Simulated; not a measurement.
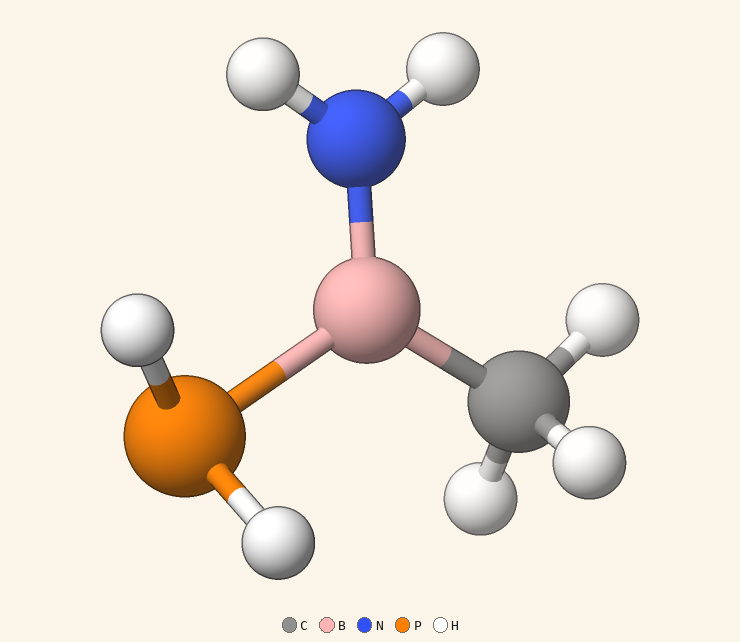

Starting geometry of the run.

The calculation was set up as follows.

```yaml
crystal:
  periodic: [false, false, false]
  atoms:
    - {symbol: C, position_ang: [-1.093222, 0.922586, -0.128032]}
    - {symbol: B, position_ang: [0.002902, -0.179788, 0.111867]}
    - {symbol: N, position_ang: [0.427127, -0.495920, 1.401394]}
    - {symbol: P, position_ang: [0.670948, -1.204851, -1.389127]}
    - {symbol: H, position_ang: [-1.903535, 0.553239, -0.763722]}
    - {symbol: H, position_ang: [-1.537033, 1.299327, 0.798301]}
    - {symbol: H, position_ang: [-0.659595, 1.776561, -0.659212]}
    - {symbol: H, position_ang: [1.134077, -1.179243, 1.610951]}
    - {symbol: H, position_ang: [0.043310, -0.049757, 2.218369]}
    - {symbol: H, position_ang: [2.007227, -1.393277, -0.948840]}
    - {symbol: H, position_ang: [0.973292, -0.105678, -2.231450]}
basis:
  gaussian: {orbitals: def2-SVP}
hamiltonian: {xc: {name: r2SCAN}, dispersion: d4}
md: {timestep: 1 fs, n_steps: 30, ensemble: nvt_langevin, temperature: 300, initial_velocities: maxwell_boltzmann, friction: 0.01, seed: 810}
```

Command:

```sh
dft run in.yaml --threads 2 --pin off --events-out ev --progress --plain --max-ram 4352MiB
```

Output (its end):

```
mean field -12599.53485128 eV, -463.0243655130 hartree, gradient 1.8e-5 eV, S^2 0.000000; 1 other end points of the search recorded, 0 dependent functions left out
the calculation of the forces begins
reference -12599.53486102 eV, -463.0243658708 hartree; 20, 20 occupied and 75, 75 virtual orbitals, 1097 factors
md step    30: t =    30.00 fs  T =   105.4 K  F+E_penalty+E_count = -12599.58626662 eV  E_kin = 0.149930 eV  (29 SCF iters, 3 dispersion substeps)
Total energy: -12599.58627635 eV, -463.0262553496 hartree
Atom 0 at    -1.025057     0.984659    -0.159822 Å, force    -0.459296     0.011068     0.170629 eV/Å
Atom 1 at    -0.011642    -0.156335     0.097124 Å, force     1.185331    -1.084800     0.285430 eV/Å
Atom 2 at     0.419673    -0.644723     1.372812 Å, force    -0.947022     1.074981    -1.098865 eV/Å
Atom 3 at     0.664954    -1.131527    -1.451341 Å, force     0.292744    -0.249216     0.308196 eV/Å
Atom 4 at    -1.885047     0.617301    -0.756014 Å, force     0.064549     0.080744     0.252623 eV/Å
Atom 5 at    -1.352210     1.353700     0.804449 Å, force    -0.680611     0.363532     0.513244 eV/Å
Atom 6 at    -0.642612     1.856692    -0.698707 Å, force     0.361963     0.023232    -0.228846 eV/Å
Atom 7 at     1.108119    -1.360967     1.474331 Å, force     0.423705    -0.525885     0.025990 eV/Å
Atom 8 at     0.084319    -0.293395     2.259199 Å, force    -0.105844     0.148393     0.130249 eV/Å
Atom 9 at     2.014571    -1.271398    -0.953728 Å, force    -0.251836     0.002742    -0.249939 eV/Å
Atom 10 at     0.928678     0.004522    -2.255984 Å, force     0.116316     0.155208    -0.108710 eV/Å
Dipole moment:     0.064179     0.170698     0.494284 e Å
```

The calculation finished and met its thresholds.

The run behind this (11 atoms in its input) took 78 s (wall time) on 2 threads of Arm Neoverse V2. The host was shared, so the time is rough. The program was a development build.
